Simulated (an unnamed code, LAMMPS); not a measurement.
# Relaxing amorphous ZrO2 at 4.68 g/cm^3 (84 atoms), part 3 of 4

Aim: bring amorphous ZrO2 at 4.68 g/cm^3 (84 atoms) to a nearby minimum of the energy and see what moves.

unnamed code; Kohn-Sham DFT, PBE, PAW (set soft_2), plane waves.

The cell: 28 Zr and 56 O. The quench rate of 50 K/ps is orders of magnitude faster than experiment. The starting topology of bonds comes from the classical model. Only the Γ point is sampled in the main run, in a cell whose shortest periodic width is 11 Å.

So far. Step 4 (Relaxation): The relaxation changed the energy by -31.5 meV/atom, and atoms moved by 0.28 Å r.m.s., 0.99 Å at most.

### 6. Single point at the relaxed geometry

The electronic structure is read at the final geometry, in a run of its own.

File input.yaml:

```yaml
crystal:
  lattice:
    - [10.6975, 0.0, 0.0]
    - [0.0, 10.6975, 0.0]
    - [0.0, 0.0, 10.6975]
  atoms:
    - { symbol: Zr, position: [0.93481, 0.53672, 0.90933] }
    - { symbol: Zr, position: [0.67371, 0.55325, 0.38524] }
    - { symbol: Zr, position: [0.50246, 0.06527, 0.1267] }
    - { symbol: Zr, position: [0.34692, 0.19807, 0.88321] }
    - { symbol: Zr, position: [0.30023, 0.22019, 0.40325] }
    - { symbol: Zr, position: [0.85235, 0.79463, 0.73077] }
    - { symbol: Zr, position: [0.07805, 0.0435, 0.57976] }
    - { symbol: Zr, position: [0.15571, 0.41745, 0.12474] }
    - { symbol: Zr, position: [0.24847, 0.53734, 0.36673] }
    - { symbol: Zr, position: [0.04721, 0.38006, 0.60679] }
    - { symbol: Zr, position: [0.80496, 0.87608, 0.43511] }
    - { symbol: Zr, position: [0.29875, 0.88464, 0.87063] }
    - { symbol: Zr, position: [0.11641, 0.73231, 0.08348] }
    - { symbol: Zr, position: [0.10656, 0.71253, 0.61026] }
    - { symbol: Zr, position: [0.84438, 0.25794, 0.08237] }
    - { symbol: Zr, position: [0.02259, 0.02411, 0.25096] }
    - { symbol: Zr, position: [0.50059, 0.40862, 0.60172] }
    - { symbol: Zr, position: [0.77512, 0.26631, 0.38856] }
    - { symbol: Zr, position: [0.29439, 0.50416, 0.8466] }
    - { symbol: Zr, position: [0.77325, 0.84085, 0.07653] }
    - { symbol: Zr, position: [0.45466, 0.65593, 0.12717] }
    - { symbol: Zr, position: [0.42102, 0.72802, 0.62616] }
    - { symbol: Zr, position: [0.56579, 0.01742, 0.56982] }
    - { symbol: Zr, position: [0.63354, 0.51706, 0.86583] }
    - { symbol: Zr, position: [0.99992, 0.02524, 0.88575] }
    - { symbol: Zr, position: [0.3002, 0.8713, 0.36364] }
    - { symbol: Zr, position: [0.50556, 0.36242, 0.1477] }
    - { symbol: Zr, position: [0.80121, 0.24243, 0.73736] }
    - { symbol: O, position: [0.87337, 0.28121, 0.55274] }
    - { symbol: O, position: [0.61595, 0.35418, 0.46254] }
    - { symbol: O, position: [0.42654, 0.13934, 0.51905] }
    - { symbol: O, position: [0.45153, 0.86356, 0.4915] }
    - { symbol: O, position: [0.81894, 0.44065, 0.35247] }
    - { symbol: O, position: [0.87455, 0.89904, 0.23347] }
    - { symbol: O, position: [0.68769, 0.04051, 0.42997] }
    - { symbol: O, position: [0.14922, 0.22614, 0.55121] }
    - { symbol: O, position: [0.27669, 0.67353, 0.50675] }
    - { symbol: O, position: [0.83516, 0.17251, 0.91647] }
    - { symbol: O, position: [0.92693, 0.76415, 0.54367] }
    - { symbol: O, position: [0.72349, 0.72866, 0.35731] }
    - { symbol: O, position: [0.44518, 0.87971, 0.73976] }
    - { symbol: O, position: [0.34619, 0.47819, 0.18494] }
    - { symbol: O, position: [0.67021, 0.99544, 0.09835] }
    - { symbol: O, position: [0.49496, 0.23217, 0.00602] }
    - { symbol: O, position: [0.08454, 0.53281, 0.50212] }
    - { symbol: O, position: [0.93336, 0.69245, 0.04201] }
    - { symbol: O, position: [0.6582, 0.39196, 0.72809] }
    - { symbol: O, position: [0.21631, 0.06342, 0.81771] }
    - { symbol: O, position: [0.18377, 0.45268, 0.72002] }
    - { symbol: O, position: [0.25805, 0.71796, 0.74948] }
    - { symbol: O, position: [0.3968, 0.01579, 0.97551] }
    - { symbol: O, position: [0.17978, 0.88563, 0.53618] }
    - { symbol: O, position: [0.13663, 0.85714, 0.23082] }
    - { symbol: O, position: [0.97244, 0.13392, 0.72418] }
    - { symbol: O, position: [0.98091, 0.38698, 0.0566] }
    - { symbol: O, position: [0.4602, 0.56399, 0.75042] }
    - { symbol: O, position: [0.61816, 0.73546, 0.07265] }
    - { symbol: O, position: [0.76253, 0.64757, 0.82993] }
    - { symbol: O, position: [0.84716, 0.90049, 0.90294] }
    - { symbol: O, position: [0.76337, 0.43231, 0.97015] }
    - { symbol: O, position: [0.35069, 0.40448, 0.47103] }
    - { symbol: O, position: [0.3995, 0.32306, 0.75774] }
    - { symbol: O, position: [0.93485, 0.40099, 0.76629] }
    - { symbol: O, position: [0.95544, 0.01157, 0.44433] }
    - { symbol: O, position: [0.13919, 0.55947, 0.96643] }
    - { symbol: O, position: [0.12621, 0.5823, 0.21856] }
    - { symbol: O, position: [0.1775, 0.34672, 0.29823] }
    - { symbol: O, position: [0.41485, 0.95195, 0.24257] }
    - { symbol: O, position: [0.67942, 0.27742, 0.18782] }
    - { symbol: O, position: [0.57592, 0.52804, 0.23259] }
    - { symbol: O, position: [0.11882, 0.87521, 0.95331] }
    - { symbol: O, position: [0.35079, 0.69845, 0.28412] }
    - { symbol: O, position: [0.48474, 0.50525, 0.99279] }
    - { symbol: O, position: [0.99252, 0.65504, 0.75925] }
    - { symbol: O, position: [0.2537, 0.33629, 0.96935] }
    - { symbol: O, position: [0.54683, 0.58741, 0.53355] }
    - { symbol: O, position: [0.4228, 0.21941, 0.2455] }
    - { symbol: O, position: [0.01696, 0.90464, 0.71799] }
    - { symbol: O, position: [0.01728, 0.08938, 0.06981] }
    - { symbol: O, position: [0.19273, 0.06418, 0.35656] }
    - { symbol: O, position: [0.71536, 0.86707, 0.61382] }
    - { symbol: O, position: [0.66005, 0.131, 0.68756] }
    - { symbol: O, position: [0.9014, 0.18995, 0.25835] }
    - { symbol: O, position: [0.32191, 0.73898, 0.01197] }
kpoints:
  mp_grid: { grid: [1, 1, 1] }
hamiltonian:
  xc: pbe
scf:
  occupations: { method: fermi_dirac, width: 0.025 }
output:
  forces: true
  stress: true
  populations: true
  dos:
    method: { smearing: { sigma: 0.08 } }
    de: 0.05
    projected: { site_lists: { O: [O], Zr: [Zr] } }
  eigenvalues: true
  write_density: true
  write_potential: true
  volumetric_format: npy
```

Launch:

```console
$ dft run input.yaml --threads 4 --pin off --max-ram 8192MiB --backend cpu --events-out ev --progress --plain --runs-dir out
```

Numbers of over 12 decimals in the logs are rounded to 6 here.

Log:

```text
[...]
Crystal: 84 atoms, lattice volume = 1224.185 Å³
Basis set: ecut = 420 eV, 23847 PW (Γ), exchange–correlation on 144×144×144 points (8 copies of the dense FFT grid, shifted against one another)
Bands: 420, of which v1, the nominal top of the filled ones, is band 336 counted from 1 (335 counted from 0)
Symmetry: 1 space group operations
[...]
k-points: 1
[...]
SCF iter   1: F=—  HF=-149058.775390 eV  |F-HF|=—  |Δ(HF+E_count)|=         —  Δρ=3.78e-3  dr2=1.79e-1  ethr=1.77e-3  ⟨swp⟩=5.0  Hψ=1569  notcnv=0  defer=40
[...]
SCF iter  10: F=-149058.764915 eV  HF=-149058.764915 eV  |F-HF|=1.31e-9  |Δ(HF+E_count)|=   1.56e-7  Δρ=1.57e-6  dr2=3.36e-8  ethr=1.49e-11  ⟨swp⟩=16.0  Hψ=3116  notcnv=0
SCF 1 converged in 10 iterations: F = -149058.764915 eV  dr2 = 3.36e-8
[...]
SCF converged after 10 iterations
Free energy (F): -149058.764915 eV
[...]
Internal energy: -149058.764915 eV  (E = F + TS)
E sigma→0 (E₀):  -149058.764915 eV
Fermi energy:    9.053000 eV
[...]
--- Forces (eV/Å), atoms counted from 1 ---
  atom   1  Zr    -0.00545540     0.00933844     0.00107001
  atom   2  Zr    -0.00103743    -0.00221584    -0.01004821
  atom   3  Zr     0.00888018    -0.01794580    -0.02479399
  atom   4  Zr    -0.01302324    -0.03018073     0.00364975
  atom   5  Zr     0.01520684     0.00640820     0.00930121
  atom   6  Zr    -0.02091006     0.01621985     0.01807742
  atom   7  Zr    -0.00029608    -0.00988494     0.01310070
  atom   8  Zr     0.00029314    -0.00019700    -0.00953787
  atom   9  Zr     0.00271735     0.00738858     0.00314385
  atom  10  Zr    -0.00969068    -0.00439590    -0.00294613
  atom  11  Zr     0.00036754     0.00923414    -0.01263844
  atom  12  Zr     0.00273144     0.00791510     0.03394967
  atom  13  Zr     0.01710370     0.03947542    -0.01364487
  atom  14  Zr     0.01277415     0.01642711     0.00580239
[...]
atom  83  O     -0.00391239    -0.00329192     0.03363354
  atom  84  O      0.00262343    -0.00052952     0.01682364
  max |Σ_I F_I| component: 6.55e-5 eV/Å
--- Stress (GPa, compression-positive) ---
       -5.366841       0.837182       0.614436
        0.837182      -6.141871       0.535299
        0.614436       0.535299      -5.248371
  P = ⅓ Tr σ = -5.5857 GPa (-55.857 kbar)
--- Band table (eV) ---
[...]
--- Löwdin populations: 84 sites ---
  site symbol       q [e]
     0     Zr     10.4893
     1     Zr     10.5469
     2     Zr     10.5278
[...]
83      O      6.7316
  spilling = 0.004416 (of n_electrons = 672.000000)
```

Wall time 23 s (4 threads of Arm Neoverse V1, shared host); peak memory 1.7 GiB.

Read from the output:

| Item | Value |
| --- | --- |
| free energy | -149058.7649 eV |
| free energy per atom | -1774.5091 eV/atom |
| SCF cycles | 10 |
| pressure | -5.586 GPa |
| r.m.s. force component | 0.01154 eV/Å |
| longest force | 0.04513 eV/Å |
| Fermi energy | 9.053 eV |
| gap (highest filled to lowest empty level) | 3.67 eV |
| spilling of the projection | 0.004416 |

Löwdin charges by element and coordination (they lack the spilled electrons, 0.035 e an atom on average):

```csv
element,coordination,atoms,mean charge (e),spread,least,most
O,all,56,-0.683,0.033,-0.757,-0.566
O,2,8,-0.638,0.0389,-0.695,-0.566
O,3,40,-0.688,0.0242,-0.757,-0.646
O,4,8,-0.708,0.0226,-0.729,-0.655
Zr,all,28,1.47,0.0221,1.42,1.51
Zr,5,6,1.47,0.0323,1.42,1.51
Zr,6,16,1.47,0.017,1.44,1.50
Zr,7,6,1.48,0.0214,1.44,1.51
```

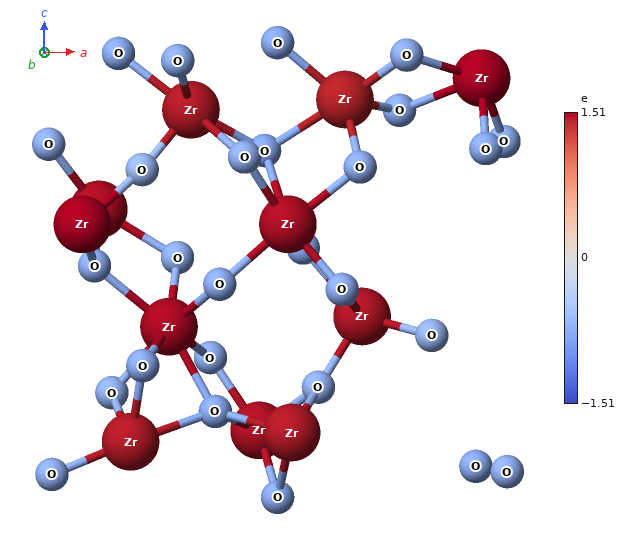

Atoms coloured by Löwdin charge. Drawn is a slice 5 Å thick, seen along the normal of the ac plane. Bonds to atoms that aren't drawn are left out.

States in the cell by windows of 1 eV, zero at the Fermi level; the larger projections on atomic orbitals stand beside the total:

```csv
from (eV),to (eV),total,O p,Zr d
-10,-7,0.0,0.0,0.0
-7,-6,9.8,6.7,2.5
-6,-5,72.3,50.5,18.5
-5,-4,78.3,59.5,15.2
-4,-3,86.2,72.9,9.9
-3,-2,85.2,78.6,4.5
-2,-1,4.2,4.0,0.1
-1,1,0.0,0.0,0.0
1,2,4.5,0.5,3.6
2,3,64.5,6.3,54.1
3,4,71.4,10.7,54.8
```

Between -26 and -10 eV lie 112 more states.

The stored curve holds about 448 of the 672 electrons; the rest, give or take the few that broadening carries across the Fermi level, lie in deeper levels below its range.

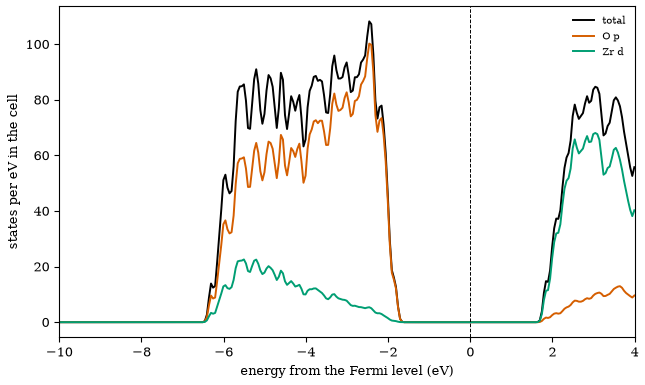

Total and projected density of states, with the broadening of the input.

The levels nearest the highest filled one (over half full), pooled over k-points and spins:

```csv
level less the highest filled one (eV),occupation
-0.274,2
-0.234,2
-0.215,2
-0.185,2
-0.124,2
0,2
3.67,0
3.81,0
3.87,0
3.93,0
3.97,0
4.05,0
```

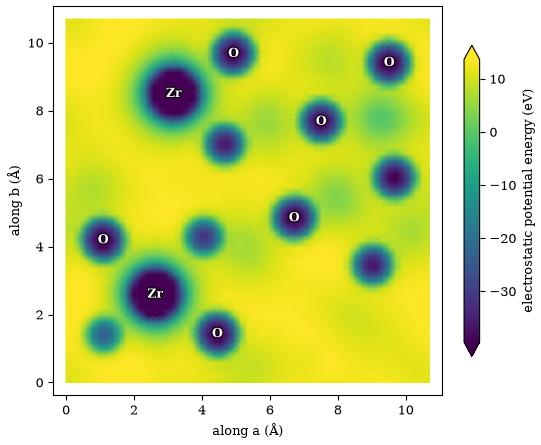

Electrostatic potential energy in the ab plane at fractional z = 0.731, with atoms of Zr and O within 0.2 Å of it. With pseudopotentials it is smooth inside the atoms' cores, unlike the true potential. The map starts off the cell's origin, so that atoms lie inside it.

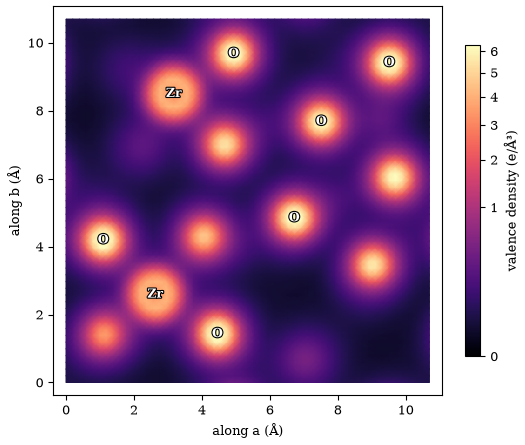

Valence density in the ab plane at fractional z = 0.731, with atoms of Zr and O within 0.2 Å of it. It is the smooth field of the valence electrons, not physical close to the nuclei. The map starts off the cell's origin, so that atoms lie inside it. The colour scale is stretched toward low values.

Mean Löwdin charges: O -0.68, Zr +1.47 e (they miss 0.44 % of the electrons, so they add up to more than the cell's charge). The largest share in the top eV of filled states is O p (94 % of the projected weight), and in the lowest eV of empty states Zr d (86 % of the projected weight).

A closer look about O49, whose charge lies farthest from its element's mean: 8 atoms, nearest first, numbered in the order of the input, with positions taken from that point.

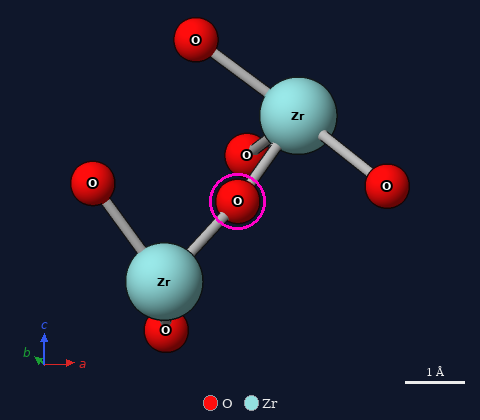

The atoms of the table, within 3.0 Å (arrows a, b, c point along x, y, z); some may hide others; the central atom is ringed.

```csv
atom,x,y,z,distance (Å),bonds,Löwdin charge (e)
O49,0.00,0.00,0.00,0.00,2,-0.57
Zr19,1.18,0.55,1.35,1.88,7,1.44
Zr10,-1.46,-0.78,-1.21,2.05,5,1.51
O45,-1.06,0.86,-2.33,2.70,3,-0.67
O62,2.31,-1.39,0.40,2.72,3,-0.67
O63,-2.66,-0.55,0.49,2.76,3,-0.70
O65,-0.48,1.14,2.64,2.91,4,-0.71
O50,0.79,2.84,0.32,2.96,4,-0.72
```

The column of bonds counts only the pairs O-Zr within 2.83 Å; other neighbours, such as metal atoms beside each other in a compound, aren't counted, and periodic images can show an atom twice.

### 7. K-mesh 2×2×2

A denser mesh tests the sampling of the Brillouin zone.

Changes to input.yaml since step 6:

```diff
@@ -8,3 +8,3 @@
 kpoints:
-  mp_grid: { grid: [1, 1, 1] }
+  mp_grid: { grid: [2, 2, 2] }
 hamiltonian:
@@ -22,4 +22 @@
   eigenvalues: true
-  write_density: true
-  write_potential: true
-  volumetric_format: npy
```

Log:

```text
[...]
Crystal: 84 atoms, lattice volume = 1224.185 Å³
Basis set: ecut = 420 eV, 23847 PW (Γ), exchange–correlation on 144×144×144 points (8 copies of the dense FFT grid, shifted against one another)
Bands: 420, of which v1, the nominal top of the filled ones, is band 336 counted from 1 (335 counted from 0)
Symmetry: 1 space group operations
[...]
k-points: 8
[...]
SCF iter   1: F=—  HF=-149058.836102 eV  |F-HF|=—  |Δ(HF+E_count)|=         —  Δρ=3.76e-3  dr2=1.78e-1  ethr=1.77e-3  ⟨swp⟩=5.0  Hψ=12515  notcnv=0  defer=330
[...]
SCF iter   9: F=—  HF=-149058.824653 eV  |F-HF|=—  |Δ(HF+E_count)|=   3.31e-7  Δρ=2.90e-6  dr2=1.23e-7  ethr=3.02e-10  ⟨swp⟩=2.0  Hψ=4530  notcnv=0  defer=622
SCF iter  10: F=-149058.824653 eV  HF=-149058.824653 eV  |F-HF|=4.07e-10  |Δ(HF+E_count)|=   1.53e-7  Δρ=1.53e-6  dr2=3.22e-8  ethr=1.49e-11  ⟨swp⟩=11.5  Hψ=13786  notcnv=0
SCF 1 converged in 10 iterations: F = -149058.824653 eV  dr2 = 3.22e-8
[...]
SCF converged after 10 iterations
Free energy (F): -149058.824653 eV
[...]
Internal energy: -149058.824653 eV  (E = F + TS)
E sigma→0 (E₀):  -149058.824653 eV
Fermi energy:    9.060117 eV
[...]
Σ components = -149058.824653   (vs F -149058.824653, Δ=0.00e0)
--- Forces (eV/Å), atoms counted from 1 ---
  atom   1  Zr    -0.00216729     0.00430201     0.03720389
  atom   2  Zr    -0.00880033    -0.00399162    -0.00991034
  atom   3  Zr     0.01560696    -0.03375348    -0.03600867
  atom   4  Zr    -0.01932304    -0.02988132     0.00586384
[...]
atom  84  O      0.01372657     0.00316505     0.03239270
  max |Σ_I F_I| component: 6.33e-5 eV/Å
--- Stress (GPa, compression-positive) ---
       -5.355040       0.848771       0.607592
        0.848771      -6.165302       0.534564
        0.607592       0.534564      -5.215658
  P = ⅓ Tr σ = -5.5787 GPa (-55.787 kbar)
--- Band table (eV; the first three rows and the last of 8) ---
[...]
--- Löwdin populations: 84 sites ---
  site symbol       q [e]
     0     Zr     10.4853
     1     Zr     10.5478
     2     Zr     10.5263
[...]
83      O      6.7317
  spilling = 0.004442 (of n_electrons = 672.000000)
```

Run time: 3.9 min. Hardware: 4 threads; peak memory 5.9 GiB.

The program notes that it cut back its work space to fit the memory limit.

Geometry and reference: those of the single point at the relaxed geometry.

Forces differ from those of the single point at the relaxed geometry by 10 meV/Å r.m.s.; the energy by -0.71 meV/atom. It took 3.9 min and 10 cycles; the reference's time can't be set against it, since the two runs asked for unlike analyses.

(Part 3 of 4 ends here.)

[Logs are printed without paths, hosts, clocks, repeated set-up lines and the standing remarks that a program may print on its own settings, such as how far it seeks lower states.]

[Hosts, paths, dates, database ids (printed as entryN), source tags and the programs' standing remarks are cut or masked in the printed files.]
